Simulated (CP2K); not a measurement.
**Core excitations of furfural**

Aim: the absorption lines of gas-phase furfural (O K edge), atom by atom, and how they depend on functional, basis and the core-level correction.

Program: CP2K 2026.2. Level of theory: linear-response TDDFT with core-valence separation, all-electron GAPW. Results are calculated unless marked as measured.

### Step 1. The starting structure

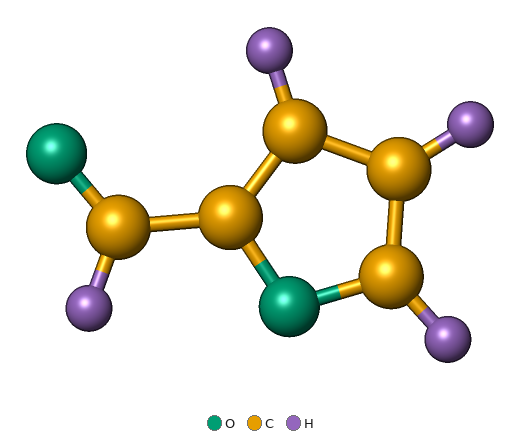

Start, viewed tilted; oxygen teal, carbon orange, hydrogen purple.

Bond lengths: O1–C2 1.229 Å, C2–C3 1.437 Å, C3–C4 1.381 Å, C4–C5 1.416 Å, C5–C6 1.375 Å, C3–O7 1.367 Å, C6–O7 1.358 Å, C2–H8 1.103 Å, C4–H9 1.082 Å, C5–H10 1.081 Å, C6–H11 1.082 Å. Angles: O1–C2–C3 125.1°, O1–C2–H8 120.0°, C3–C2–H8 114.9°, C2–C3–C4 131.8°, C2–C3–O7 118.5°, C4–C3–O7 109.7°, C3–C4–C5 106.6°, C3–C4–H9 125.6°, C5–C4–H9 127.9°, C4–C5–C6 106.1°, C4–C5–H10 127.6°, C6–C5–H10 126.2°, C5–C6–O7 110.5°, C5–C6–H11 133.8°.

### Step 2. Geometry

The start structure is a rough guess, built from the bonding pattern.

The input, run.inp:

```
&GLOBAL
  PROJECT mol
  RUN_TYPE GEO_OPT
  PRINT_LEVEL LOW
  PREFERRED_DIAG_LIBRARY SCALAPACK
&END GLOBAL
&MOTION
  &GEO_OPT
    OPTIMIZER BFGS
    MAX_ITER 60
    MAX_FORCE 6.0E-4
    MAX_DR 6.0E-3
    RMS_DR 3.0E-3
  &END GEO_OPT
&END MOTION
&FORCE_EVAL
  &DFT
    BASIS_SET_FILE_NAME BASIS_MOLOPT_UZH
    POTENTIAL_FILE_NAME POTENTIAL_UZH
    CHARGE 0
    &MGRID
      CUTOFF 320
      REL_CUTOFF 40
    &END MGRID
    &SCF
      EPS_SCF 1.0E-6
      MAX_SCF 60
    &END SCF
    &XC
      &XC_FUNCTIONAL PBE
      &END XC_FUNCTIONAL
    &END XC
  &END DFT
  &SUBSYS
    &CELL
      ABC 13 13 13
      PERIODIC XYZ
    &END CELL
    &TOPOLOGY
      &CENTER_COORDINATES
      &END CENTER_COORDINATES
    &END TOPOLOGY
    &COORD
      O    -2.736900    0.962900    0.316800
      C    -2.048900   -0.033800    0.108800
      C    -0.613900   -0.043900    0.026900
      C     0.321600    0.964600    0.146000
      C     1.590200    0.360700   -0.027600
      C     1.351000   -0.976300   -0.241600
      O     0.017300   -1.232800   -0.210600
      H    -2.529800   -1.016900   -0.031500
      H     0.102600    2.007000    0.335600
      H     2.558900    0.839900   -0.000200
      H     1.987900   -1.831500   -0.422700
    &END COORD
    &KIND O
      BASIS_SET TZV2P-MOLOPT-PBE-GTH-q6
      POTENTIAL GTH-PBE-q6
    &END KIND
    &KIND C
      BASIS_SET TZV2P-MOLOPT-PBE-GTH-q4
      POTENTIAL GTH-PBE-q4
    &END KIND
    &KIND H
      BASIS_SET TZV2P-MOLOPT-PBE-GTH-q1
      POTENTIAL GTH-PBE-q1
    &END KIND
  &END SUBSYS
&END FORCE_EVAL
```

Started as:

```sh
$ OMP_NUM_THREADS=4 cp2k.psmp -i run.inp -o run.out
```

Numbers of over 12 decimals in the logs are rounded to 6 here.

What it wrote:

```text
 [... set-up and first SCF ...]
    20 DIIS/Diag.  0.84E-06    1.0     0.00000082       -62.8205118018 -7.89E-13
  *** SCF run converged in    20 steps ***
  Electronic density on regular grids:        -35.9999999868        0.0000000132
  Core density on regular grids:               35.9999999978       -0.0000000022
  Total charge density on r-space grids:        0.0000000111
  Total charge density g-space grids:           0.0000000111
  Overlap energy of the core charge distribution:               2.60858e-06
[...]
Total charge density on r-space grids:        0.0000001108
  Total charge density g-space grids:           0.0000001108
  Overlap energy of the core charge distribution:               2.42742e-06
  Self energy of the core charge distribution:               -155.367131
  Core Hamiltonian energy:                                     46.397504
  Hartree energy:                                              63.204069
  Exchange-correlation energy:                                -17.056368
  Total energy:                                               -62.821924
 ENERGY| Total FORCE_EVAL ( QS ) energy [hartree]            -62.821924
```

The job ended after 4 min (4 threads of Arm Neoverse V1, shared host; peak memory 1.3 GiB; 9.9 min of CPU time).

The optimisation converged. Bond lengths (Å): O1–C2 1.231, C2–C3 1.452, C3–C4 1.379, C3–O7 1.389, C4–C5 1.420, C5–C6 1.374, C6–O7 1.361, C–H 1.084 to 1.115.

### Step 3. O K edge, PBEh(45%), aug-cc-pVDZ

One atom of each bonding pattern is excited: O1 (bonded to C) and O7 (bonded to 2 C).

The input, run.inp:

```
&GLOBAL
  PROJECT mol
  RUN_TYPE ENERGY
  PRINT_LEVEL LOW
  PREFERRED_DIAG_LIBRARY SCALAPACK
&END GLOBAL
&FORCE_EVAL
  &DFT
    BASIS_SET_FILE_NAME EMSL_BASIS_SETS
    POTENTIAL_FILE_NAME POTENTIAL
    AUTO_BASIS RI_XAS MEDIUM
    CHARGE 0
    &MGRID
      CUTOFF 300
      REL_CUTOFF 50
      NGRIDS 5
    &END MGRID
    &QS
      METHOD GAPW
    &END QS
    &POISSON
      PERIODIC NONE
      PSOLVER WAVELET
    &END POISSON
    &SCF
      SCF_GUESS ATOMIC
      EPS_SCF 1.0E-07
      MAX_SCF 60
    &END SCF
    &XC
      &XC_FUNCTIONAL
        &HYB_GGA_XC_PBEH
          _BETA 0.45
        &END HYB_GGA_XC_PBEH
      &END XC_FUNCTIONAL
      &HF
        FRACTION 0.45
        &MEMORY
          MAX_MEMORY 6000
        &END MEMORY
      &END HF
    &END XC
    &XAS_TDP
      &DONOR_STATES
        DEFINE_EXCITED BY_INDEX
        ATOM_LIST 1 7
        STATE_TYPES 1s 1s
        N_SEARCH 7
        LOCALIZE
      &END DONOR_STATES
      TAMM_DANCOFF T
      N_EXCITED 30
      GRID O 150 200
      &KERNEL
        RI_REGION 3
        &XC_FUNCTIONAL
          &HYB_GGA_XC_PBEH
            _BETA 0.45
          &END HYB_GGA_XC_PBEH
        &END XC_FUNCTIONAL
        &EXACT_EXCHANGE
          FRACTION 0.45
        &END EXACT_EXCHANGE
      &END KERNEL
    &END XAS_TDP
    &LOCALIZE
    &END LOCALIZE
  &END DFT
  &SUBSYS
    &CELL
      ABC 14 14 14
      PERIODIC NONE
    &END CELL
    &TOPOLOGY
      &CENTER_COORDINATES
      &END CENTER_COORDINATES
    &END TOPOLOGY
    &COORD
      O    -2.729524    1.028709    0.328053
      C    -2.067643    0.013069    0.115117
      C    -0.617900   -0.002215    0.035226
      C     0.356520    0.966616    0.151214
      C     1.605967    0.316891   -0.032646
      C     1.322352   -1.010153   -0.248793
      O    -0.020147   -1.230753   -0.213798
      H    -2.551023   -0.981224   -0.033377
      H     0.169980    2.016847    0.344915
      H     2.593217    0.764594   -0.009918
      H     1.938203   -1.882382   -0.435994
    &END COORD
    &KIND O
      BASIS_SET aug-cc-pVDZ
      POTENTIAL ALL
    &END KIND
    &KIND C
      BASIS_SET aug-cc-pVDZ
      POTENTIAL ALL
    &END KIND
    &KIND H
      BASIS_SET aug-cc-pVDZ
      POTENTIAL ALL
    &END KIND
  &END SUBSYS
&END FORCE_EVAL
```

What it wrote:

```text
[banner, memory and clock lines left out]
 [... set-up lines ...]
 [... banner ...]
 TOTAL NUMBERS AND MAXIMUM NUMBERS
  Total number of            - Atomic kinds:                                   3
                             - Atoms:                                         11
                             - Shell sets:                                    76
                             - Shells:                                        83
                             - Primitive Cartesian functions:                147
                             - Cartesian basis functions:                    211
                             - Spherical basis functions:                    197
  Maximum angular momentum of the orbital basis functions:                     2
 SCF PARAMETERS         Density guess:                                    ATOMIC
                        max_scf:                                              60
                        max_scf_history:                                       0
                        max_diis:                                              4
                        eps_scf:                                        1.00E-07
                        eps_scf_history:                                0.00E+00
                        eps_diis:                                       1.00E-01
                        eps_eigval:                                     1.00E-05
                        level_shift [a.u.]:                             0.000000
                        Mixing method:                           DIRECT_P_MIXING
                        No outer SCF
 Extrapolation method: initial_guess
 Number of electrons:                                                         50
 Number of occupied orbitals:                                                 25
 Number of molecular orbitals:                                                25
 Number of orbital functions:                                                197
 Number of independent orbital functions:                                    197
 SCF WAVEFUNCTION OPTIMIZATION
  Step     Update method      Time    Convergence         Total energy    Change
     1 P_Mix/Diag. 0.40E+00   10.7     1.34816519      -345.0457924006 -3.45E+02
     2 P_Mix/Diag. 0.40E+00    2.6     0.90090830      -343.9937283577  1.05E+00
     3 P_Mix/Diag. 0.40E+00    2.6     0.52512992      -343.5142015446  4.80E-01
     4 P_Mix/Diag. 0.40E+00    2.6     0.31925474      -343.2832414038  2.31E-01
     5 P_Mix/Diag. 0.40E+00    2.6     0.19210862      -343.1657724523  1.17E-01
     6 P_Mix/Diag. 0.40E+00    2.6     0.11531931      -343.1031465153  6.26E-02
     7 P_Mix/Diag. 0.40E+00    2.6     0.06871487      -343.0685058376  3.46E-02
     8 DIIS/Diag.  0.19E-02    2.6     0.04523488      -343.0488244763  1.97E-02
     9 DIIS/Diag.  0.43E-03    2.6     0.00098340      -343.0210026978  2.78E-02
    10 DIIS/Diag.  0.76E-03    2.6     0.00184723      -343.0210011145  1.58E-06
    11 DIIS/Diag.  0.17E-03    2.7     0.00047371      -343.0210034811 -2.37E-06
    12 DIIS/Diag.  0.28E-04    2.5     0.00002948      -343.0210035830 -1.02E-07
    13 DIIS/Diag.  0.18E-04    2.6     0.00001299      -343.0210035841 -1.08E-09
    14 DIIS/Diag.  0.13E-04    2.6     0.00000825      -343.0210035842 -1.56E-10
    15 DIIS/Diag.  0.20E-05    2.6     0.00000284      -343.0210035843 -7.40E-11
    16 DIIS/Diag.  0.39E-06    2.6     0.00000063      -343.0210035843 -9.78E-12
    17 DIIS/Diag.  0.61E-06    2.6     0.00000032      -343.0210035843 -3.41E-13
    18 DIIS/Diag.  0.17E-06    2.6     0.00000012      -343.0210035843 -4.55E-13
    19 DIIS/Diag.  0.19E-06    2.7     0.00000013      -343.0210035843  3.41E-13
    20 DIIS/Diag.  0.80E-07    2.6     0.00000006      -343.0210035843  5.68E-14
  *** SCF run converged in    20 steps ***
  Electronic density on regular grids:        -37.0038299071       12.9961700929
  Core density on regular grids:               50.0000000000       -0.0000000000
  Hard and soft densities (Lebedev):         -256.1594949107     -243.1633242218
  Total Rho_soft + Rho1_hard - Rho1_soft      -50.0000005960
  Total charge density (r-space):              -0.0000005960
  Total Rho_soft + Rho0_soft (g-space):        -0.0000006806
  Overlap energy of the core charge distribution:               9.46272e-06
  Self energy of the core charge distribution:               -297.025869
  Core Hamiltonian energy:                                    -47.940556
  Hartree energy:                                             104.138546
  Exchange-correlation energy:                                -10.449190
  Hartree-Fock Exchange energy:                               -19.665022
  GAPW| Exc from hard and soft atomic rho1:                   -15.229532
  GAPW| local Eh = 1 center integrals:                        -56.849389
  Total energy:                                              -343.021004
  !===========================================================================!
  !                              XAS TDP                                      !
  !    Starting TDDFPT driven X-rays absorption spectroscopy calculations     !
  !===========================================================================!
  # Create and initialize the XAS_TDP environment
 LOCALIZE| The spread relative to a set of orbitals is computed
 LOCALIZE| Orbitals to be localized: Those with index between          1 and        7
 LOCALIZE| Spread defined by the Berry phase operator
 LOCALIZE| Optimal unitary transformation generated by Jacobi algorithm
  XAS_TDP| Reference calculation: Restricted Closed-Shell Kohn-Sham
  XAS_TDP| Tamm-Dancoff Approximation (TDA): On
  XAS_TDP| Transition Dipole Representation: VELOCITY
  XAS_TDP| EPS_PGF_XAS: 1.0E-05 (= EPS_PGF_ORB)
  XAS_TDP| EPS_FILTER: 1.0E-10
  XAS_TDP| Radial Grid(s) Info: Kind,  na,  nr
                                   O, 150, 200
  XAS_TDP| RI Region's Radius:  3.00 Ang
  XAS_TDP| XC Kernel Functional(s) used for the kernel:
 [... set-up lines ...]
  XAS_TDP| Exact Exchange Kernel: Yes
  EXACT_EXCHANGE| Scale: 0.450
  EXACT_EXCHANGE| Potential : Coulomb
  EXACT_EXCHANGE| EPS_SCREENING: 1.0E-08
  XAS_TDP| Overlap matrix occupation:  1.00
  # Localizing core orbitals for better identification
    Spread Functional     sum_in -w_i ln(|z_in|^2)    sum_in w_i(1-|z_in|^2)
                          sum_in w_i(1-|z_in|^2)/n
    Initial Spread (Berry) :                 0.6336110092        0.6330292032
                                             0.0904327433
    Localization by iterative Jacobi rotation
    Localization  for spin   1 converged in      2 iterations
    Spread Functional     sum_in -w_i ln(|z_in|^2)    sum_in w_i(1-|z_in|^2)
                          sum_in w_i(1-|z_in|^2)/n
    Total Spread (Berry) :                   0.5991579592        0.5986490164
                                             0.0855212881
  # Diagonalize localized MOs wrt the KS matrix in the subspace of each excited
    atom for better donor state identification.
  # Assign the relevant subset of the    7  lowest energy MOs to excited atoms
                    Associated    Associated        Distance to   MO spread (Ang^2)
  Spin  MO index    atom index     atom kind    MO center (Ang)   -w_i ln(|z_ij|^2)
     1         1             7             O          1.152E-04           1.498E-02
     1         2             1             O          1.296E-04           1.498E-02
  # Integrating the xc kernel on the atomic grids ...
      Excited atom, natoms in RI_REGION:
                 1                    4
                 7                    8
  # Computing the RI 3-center Coulomb integrals ...
  # Computing the RI 3-center Exchange integrals for batch    1(/   1) of 2 atoms of kind: O
  # Start of calculations for donor state of type 1s for atom   1 of kind O
    The following localized MO(s) have been associated with the donor state(s)
    based on the overlap with the components of a minimal STO basis:
                                             Spin   MO index     overlap(sum)
                                                1          2          0.99593
    The next best overlap for spin 1 is 0.00000 for MO with index    1
    Mulliken population analysis retricted to the associated MO(s) yields:
                                                  Spin  MO index     charge
                                                     1         2      0.996
    Calculations done:
    First singlet XAS excitation energy (eV):                526.043667
  # Start of calculations for donor state of type 1s for atom   7 of kind O
    The following localized MO(s) have been associated with the donor state(s)
    based on the overlap with the components of a minimal STO basis:
                                             Spin   MO index     overlap(sum)
                                                1          1          0.99538
    The next best overlap for spin 1 is 0.00000 for MO with index    1
    Mulliken population analysis retricted to the associated MO(s) yields:
                                                  Spin  MO index     charge
                                                     1         1      0.995
    Calculations done:
    First singlet XAS excitation energy (eV):                530.072769
  !===========================================================================!
  !     End of TDDFPT driven X-rays absorption spectroscopy calculations      !
  !===========================================================================!
 ENERGY| Total FORCE_EVAL ( QS ) energy [hartree]           -343.021004
```

Run time: 68 s. Hardware: 4 threads; peak memory 2.5 GiB.

197 basis functions. The leading line of an atom is its first one with 35 % of the strongest within 2.5 eV of its lowest line over the strength cut. The first lines with a strength over 0.0015, states within 0.01 eV together:

```
              atom  energy (eV)  states  strength, one atom
  O1 (bonded to C)       526.04       1              0.0414
                         532.04       1              0.0019
                         534.02       1              0.0074
                         534.15       1              0.0039
                         534.54       1              0.0024
                         534.80       1              0.0047
                         535.12       1              0.0019
O7 (bonded to 2 C)       530.07       1              0.0246
                         533.52       1              0.0031
                         534.42       1              0.0080
                         534.52       1              0.0174
                         534.95       1              0.0113
                         535.20       1              0.0267
                         536.43       1              0.0109
```

On this uncorrected scale the thresholds (GW2X ionisation energy less its shift, from the run below) lie at O1 533.1 and O7 535.7 eV; lines above them are discretised continuum.

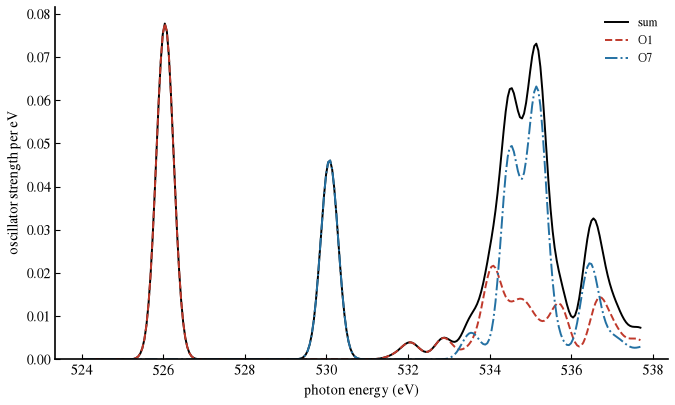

The O K spectrum of all atoms, Gaussian full width 0.5 eV.

### Step 4. GW2X correction, O K edge

Changed: GW2X switched on. The orbitals of the earlier run with this functional and basis are copied in, so most of the SCF is skipped.

Changes to run.inp since step 3:

```diff
@@ -25,3 +25,3 @@
     &SCF
-      SCF_GUESS ATOMIC
+      SCF_GUESS RESTART
       EPS_SCF 1.0E-07
@@ -64,2 +64,4 @@
       &END KERNEL
+      &GW2X
+      &END GW2X
     &END XAS_TDP
```

What it wrote:

```text
 [... SCF ...]
 Total energy:                                              -343.021004
 [...]
  # Start of calculations for donor state of type 1s for atom   1 of kind O
    The following localized MO(s) have been associated with the donor state(s)
    based on the overlap with the components of a minimal STO basis:
                                             Spin   MO index     overlap(sum)
                                                1          2          0.99593
    The next best overlap for spin 1 is 0.00000 for MO with index    1
    Mulliken population analysis retricted to the associated MO(s) yields:
                                                  Spin  MO index     charge
                                                     1         2      0.996
    - GW2X correction for donor MO with spin  1 and MO index    2:
                             iteration                convergence (eV)
                                     1                       15.572326
                                     2                        6.084716
                                     3                        0.262719
                                     4                        0.000366
      Final GW2X shift for this donor MO (eV):   4.601440
    Calculations done:
    First singlet XAS excitation energy (eV):                530.645108
    Ionization potentials for XPS (GW2X):                    537.653700
  # Start of calculations for donor state of type 1s for atom   7 of kind O
    The following localized MO(s) have been associated with the donor state(s)
    based on the overlap with the components of a minimal STO basis:
                                             Spin   MO index     overlap(sum)
                                                1          1          0.99538
    The next best overlap for spin 1 is 0.00000 for MO with index    1
    Mulliken population analysis retricted to the associated MO(s) yields:
                                                  Spin  MO index     charge
                                                     1         1      0.995
    - GW2X correction for donor MO with spin  1 and MO index    1:
                             iteration                convergence (eV)
                                     1                       16.785312
                                     2                        5.160917
                                     3                        0.158389
                                     4                        0.000120
      Final GW2X shift for this donor MO (eV):   4.405768
    Calculations done:
    First singlet XAS excitation energy (eV):                534.478535
    Ionization potentials for XPS (GW2X):                    540.078616
  !===========================================================================!
  !     End of TDDFPT driven X-rays absorption spectroscopy calculations      !
  !===========================================================================!
 ENERGY| Total FORCE_EVAL ( QS ) energy [hartree]           -341.377309
```

The job ended after 20 s (4 threads; peak memory 2.6 GiB; 58 s of CPU time).

The closing ENERGY line (-341.377 Ha) differs from the SCF total energy (-343.021 Ha); it is printed after the GW2X step and isn't used here.

Against PBEh(45%) in aug-cc-pVDZ, the leading lines move by +4.60 eV (O1, to 530.64) and +4.41 eV (O7, to 534.48).

```
atom  GW2X shift (eV)  core ionisation energy (eV)  leading line (eV)  term value (eV)
  O1             4.60                       537.65             530.64             7.01
  O7             4.41                       540.08             534.48             5.60
```

[end of part 1 of 2]

[Banner, clock and machine lines of the logs are left out without a mark of their own.]

[Logs are printed without paths, hosts, clocks, repeated set-up lines and the standing remarks that a program may print on its own settings, such as how far it seeks lower states.]

[Hosts, paths, dates, database ids (printed as entryN), source tags and the programs' standing remarks are cut or masked in the printed files.]
